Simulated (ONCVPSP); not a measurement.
# Run report: La, pseudopotential generation

System: lanthanum (La, Z = 57), core [Kr] 4d10, reference valence 5s2 5p6 5d1 6s1.5 6p0.5, valence charge 11.
Method: ONCV potential, PBEsol, fully relativistic, made with ONCVPSP 4.0.1.

### Input file
```
# ATOM AND REFERENCE CONFIGURATION
# atsym  z   nc   nv     iexc    psfile
  La 57.00    9    5  -116133      upf
#
#   n    l    f
    1    0    2.00
    2    0    2.00
    2    1    6.00
    3    0    2.00
    3    1    6.00
    3    2   10.00
    4    0    2.00
    4    1    6.00
    4    2   10.00
    5    0    2.00
    5    1    6.00
    5    2    1.00
    6    0    1.50
    6    1    0.50
#
# PSEUDOPOTENTIAL AND OPTIMIZATION
# lmax
    3
#
#   l,   rc,      ep,       ncon, nbas, qcut
    0    0.60    0.00    5   10   18.60
    1    2.85    0.00    4    7    5.70
    2    3.90    0.00    4    9    4.90
    3    3.70    0.37    4    7    2.80
#
# LOCAL POTENTIAL
# lloc, lpopt,  rc(5),   dvloc0
    4    5    0.55    4.00
#
# VANDERBILT-KLEINMAN-BYLANDER PROJECTORs
# l, nproj, debl
    0    2    3.80
    1    2    0.50
    2    2    0.40
    3    2    1.90
#
# MODEL CORE CHARGE
# icmod, fcfact, rcfact
    3    5.75    1.25
#
# LOG DERIVATIVE ANALYSIS
# epsh1, epsh2, depsh
   -3.00    5.00    0.02
#
# OUTPUT GRID
# rlmax, drl
    6.00    0.01
#
# TEST CONFIGURATIONS
# ncnf
    4
# nvcnf
#   n    l    f
    5
    5    0    2.00
    5    1    6.00
    5    2    1.00
    6    0    2.00
    6    1    0.00
#
    5
    5    0    2.00
    5    1    6.00
    5    2    1.00
    6    0    1.00
    6    1    0.00
#
    5
    5    0    2.00
    5    1    6.00
    5    2    1.00
    6    0    0.00
    6    1    0.00
#
    5
    5    0    2.00
    5    1    6.00
    5    2    2.00
    6    0    0.00
    6    1    0.00
#
```

Hardware: 1 CPU thread, shared host.

Run as:
```bash
oncvpspr.x < La.dat > La.out
```

### Log (extracts)
```
ONCVPSP  (Optimized Norm-Conservinng Vanderbilt PSeudopotential)
relativistic version 4.0.1

#   n    l    f        energy (Ha)
    1    0    2.00    -1.4222873D+03
    2    0    2.00    -2.2635125D+02
    2    1    6.00    -1.9832179D+02    -2.1349343D+02
    3    0    2.00    -4.8423315D+01
    3    1    6.00    -4.0045786D+01    -4.3002149D+01
    3    2   10.00    -2.9911322D+01    -3.0544046D+01
    4    0    2.00    -9.7890268D+00
    4    1    6.00    -7.1642117D+00    -7.7948278D+00
    4    2   10.00    -3.7852993D+00    -3.8947286D+00
    5    0    2.00    -1.4503477D+00
    5    1    6.00    -8.1490133D-01    -9.0792921D-01
    5    2    1.00    -1.2742971D-01    -1.3457005D-01
    6    0    1.50    -1.4768484D-01
    6    1    0.50    -5.7204561D-02    -6.3978740D-02

Reference configufation results
  iterations    25
  all-electron total energy (Ha)   -8.49417886D+03

Begin loop to  construct optimized pseudo wave functions
and semi-local pseudopoentials for all angular momenta

Calculating optimized projector #   1

 for l=   0

    Fraction of norm inside rc  0.062991
    Optimizing pswf for qcut=  18.61 a_B^-1,  ecut= 173.12 Ha
    Residual kinetic energy error=  2.17D-05 Ha
 ERROR pspot:  first pseudo wave function has node,          program will stop
 ERROR pspot: try changing psp parameters for this l
```

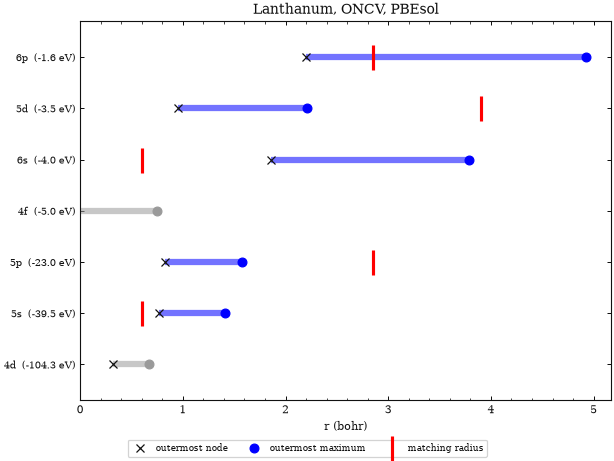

*Outer shells of the all-electron reference atom: each bar runs from the outermost node (or the nucleus) to the outermost maximum of u(r); the tick is the radius chosen for the pseudo-wave. Shells without a tick have no pseudo-wave of their own. Levels, nodes and maxima are from ld1.x, scalar-relativistic.*

- Radii against the shells: 5s: 0.60 bohr, inside the outermost node; 5p: 2.85 bohr, outside the maximum; 6s: 0.60 bohr, inside the outermost node; 5d: 3.90 bohr, outside the maximum; 6p: 2.85 bohr, between node and maximum.

### What the run reported

- outcome: ended with an error
- wall time: 0.72 s

### What went wrong

The generator stopped with the message “ERROR pspot: first pseudo wave function has node, program will stop”. In words: the optimised pseudo-wave of the first projector has a node, so the radial equation cannot be inverted for a potential. The 5s radius (0.600 bohr) lies inside the outermost all-electron node (0.773 bohr). It was at work on the s channel when it stopped.
